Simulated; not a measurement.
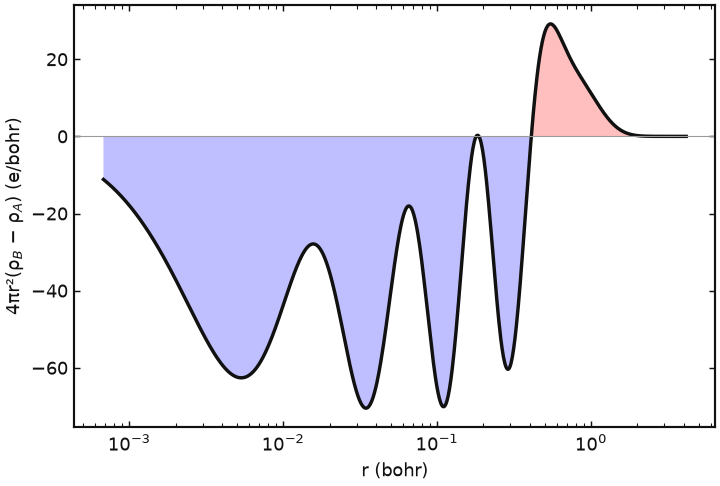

Two nuclei with the same 64 electrons, [Kr] 4d10 4f14 5s2 5p2 (5p1/2: 2), were computed: Pu³⁰⁺; W¹⁰⁺. Level of theory: Dirac Kohn-Sham, PBE, spin-unpolarised, spherical densities, finite nucleus. Computed with the in-house radial solver.

The plot shows the radial density of run B less that of run A; on the logarithmic r axis, areas aren't charges.

Which run is A and which is B? Where does the charge move?

Answer. A is Pu³⁰⁺; B is W¹⁰⁺. B holds 15 electrons more than A where the difference is positive (most at r = 0.55 bohr) and 15 electrons fewer where it is negative (most at r = 0.035 bohr), with no net change. The larger nuclear charge draws every shell in.

Run times: of two timed runs behind this, the shorter needed 0.14 s of wall time and the longer 0.15 s, on one thread (processor not recorded).
